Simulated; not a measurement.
# SiH2SClO2 (SMILES O[Si](O)([S])Cl): the vertical ionisation energy, rung by rung

The species is SiH2SClO2 (7 atoms), meant as a doublet with charge 0. SMILES: `O[Si](O)([S])Cl`. The shape is that of a PBE0-D4/def2-TZVP optimisation. This is one conformer, not always the lowest.

```tsv
atom	x (Å)	y (Å)	z (Å)
O	-0.7213	0.3902	1.0898
Si	0.0213	-0.0317	-0.2973
O	0.9879	-1.2784	0.0726
S	-1.2524	-0.4962	-1.9021
Cl	1.0728	1.5603	-1.0540
H	-1.3378	1.1242	1.0635
H	1.2907	-1.3364	0.9817
```

Each level gives the vertical ionisation energy (to the singlet cation) (eV). The values are calculated.

| level | kind | program | value (eV) | CPU time (all runs) |
| --- | --- | --- | --- | --- |
| UHF/def2-SVP | Hartree–Fock | unnamed code | 11.24 | 17 s |
| USVWN5/def2-SVP | LDA | unnamed code | 10.36 | 17 s |
| UPBE/def2-SVP | GGA | unnamed code | 10.34 | 32 s |
| U-r2SCAN/def2-SVP | meta-GGA | unnamed code | 10.88 | 81 s |
| UPBE0/def2-SVP | global hybrid | unnamed code | 11.06 | 48 s |
| UCAM-B3LYP/def2-SVP | range-separated hybrid | unnamed code | 11.17 | 56 s |
| UMP2/def2-SVP | perturbation theory | unnamed code | 11.14 | 21 s |
| UCCSD(T)/def2-SVP | coupled cluster or CI | unnamed code | 10.66 | 3.1 min |

The values span 10.34 to 11.24 eV. The coupled-cluster rows rest on a doubtful reference here (large T1 or Brueckner and Hartree–Fock orbitals at odds), and rows may lie in different states. CPU times are rough (shared hosts).

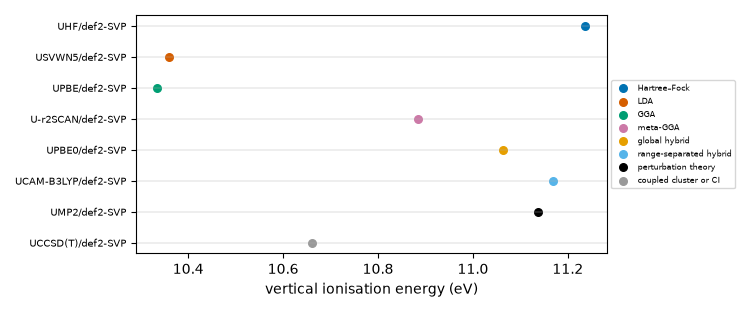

The values of the table, level by level.
